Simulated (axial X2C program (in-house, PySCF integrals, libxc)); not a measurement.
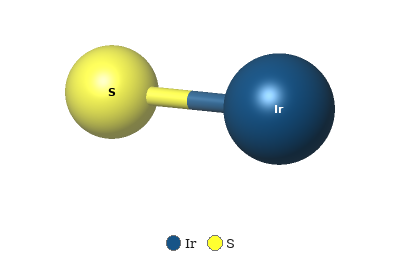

*The molecule at the reference distance of 2.060 Å.*

# Relativistic diatomic calculation, with input and output: IrS

System: IrS, single determinant with Ω = 7/2.
Method: PBE0, two-component X2C with atomic mean-field Coulomb and Gaunt terms, Ir dyall-cv3z, S dyall-av3z (cores contracted) (axial X2C program (in-house, PySCF integrals, libxc)).

Input file:
```
{"zs": [77, 16], "q": 0, "bas": ["dyall-cv3z", "dyall-av3z"], "levels": ["PBE0", "HF", "r2SCAN0"], "cc": true, "r0": 2.09, "thr": -2.0, "nmax": 90, "npts": 10, "nst": 2, "ntry": 6}
```

The line is the task of a batch: nuclear charges, charge, bases, the levels to run, a first guess of the distance and further settings. This report covers PBE0 with spin-orbit coupling. The log is that of the reference distance 2.06 Å.

Hardware: 1 thread of Intel Xeon @ 2.60GHz (Ice Lake), 24 GiB of memory available, shared host.

Launched within a batch (the task file carries these settings):
```bash
python <driver script> task.json out
```

Log:
```
two-component X2C + atomic mean field  PBE0
basis functions 240  fitting functions 1198  grid points 5081
iter        total energy     max residual
   1     -18224.377837970     7.85e+01
   2     -18226.200697990     6.65e+01
   3     -18227.264074135     5.00e+01
   4     -18228.625892040     3.14e+01
   5     -18229.066818266     2.06e+01
   6     -18229.240352602     2.15e+00
   7     -18229.307976961     2.25e+00
   8     -18229.340760846     2.95e+00
   9     -18229.354438303     2.18e+00
  10     -18229.359654115     7.44e-01
  11     -18229.362204252     6.43e-01
  12     -18229.363689102     2.40e-01
  13     -18229.364090547     3.11e-01
  14     -18229.364221685     1.78e-01
  15     -18229.364278535     7.78e-02
  16     -18229.364297468     2.52e-02
  17     -18229.364306575     2.89e-02
  18     -18229.364312128     1.71e-02
  19     -18229.364315859     1.50e-02
  20     -18229.364317588     1.48e-02
  21     -18229.364318624     1.15e-02
  22     -18229.364318969     3.74e-03
  23     -18229.364319050     2.74e-03
  24     -18229.364319085     2.16e-03
  25     -18229.364319102     1.62e-03
  26     -18229.364319113     4.38e-04
  27     -18229.364319121     6.65e-04
  28     -18229.364319125     8.21e-04
  29     -18229.364319127     5.10e-04
  30     -18229.364319128     2.17e-04
  31     -18229.364319128     1.03e-04
  32     -18229.364319128     7.67e-05
  33     -18229.364319128     1.03e-04
  34     -18229.364319128     3.90e-05
  35     -18229.364319128     2.50e-05
  36     -18229.364319128     8.59e-06
converged
one-electron -25613.42919622  Coulomb 7462.23092616  exact exchange -93.10898632  xc functional -285.34333011  nuclear repulsion 316.47879799  atomic mean-field constant -16.19253063
```

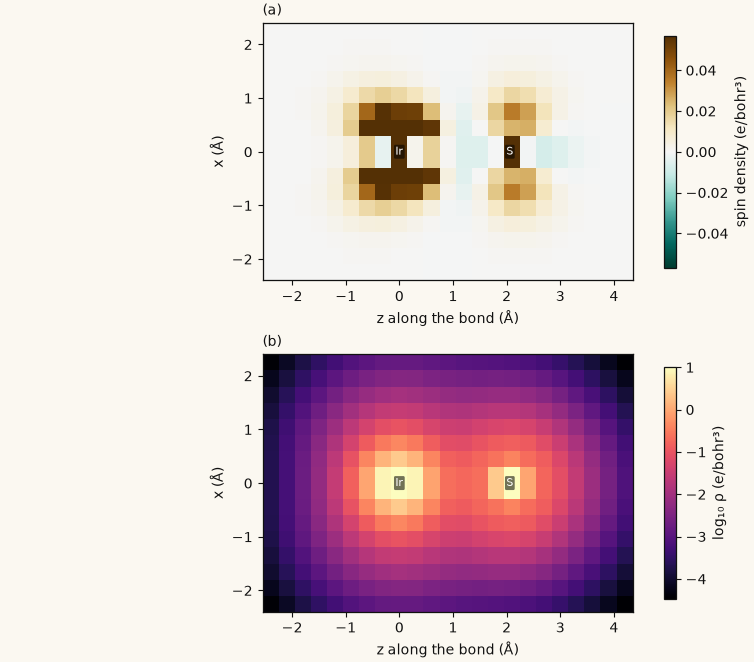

*(a) spin density; (b) electron density on a logarithmic scale, in a plane that holds the axis, at 2.06 Å, on points 0.3 Å apart (one half computed, the other mirrored); the structure near the nuclei is finer than these points.*

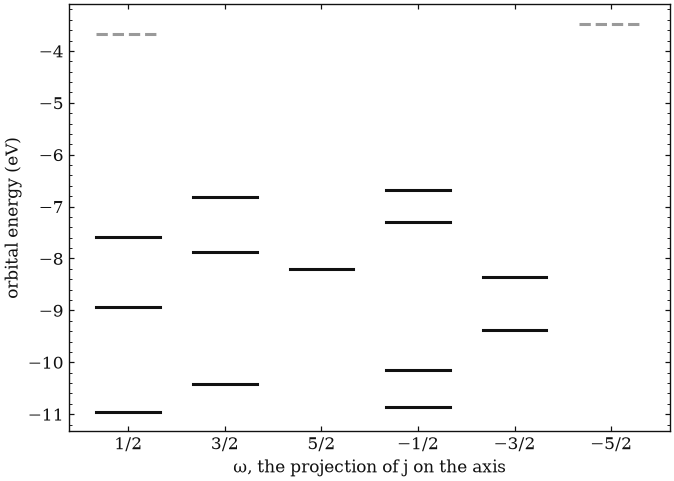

*Orbital energies near the frontier at 2.06 Å, filled (solid) and empty (dashed).*

The highest filled spinor (−1/2; 38 % Ir d, 32 % Ir s) lies at −6.67 eV, the lowest empty one (1/2; 36 % S p, 33 % Ir d) at −3.67 eV.

Outcome:

- outcome: not converged in a step after the SCF shown
- wall time: 15 s
- peak memory: 0.97 GiB

What went wrong:

The SCF whose log is shown converged, but a later step did not. The run therefore gave no full result.
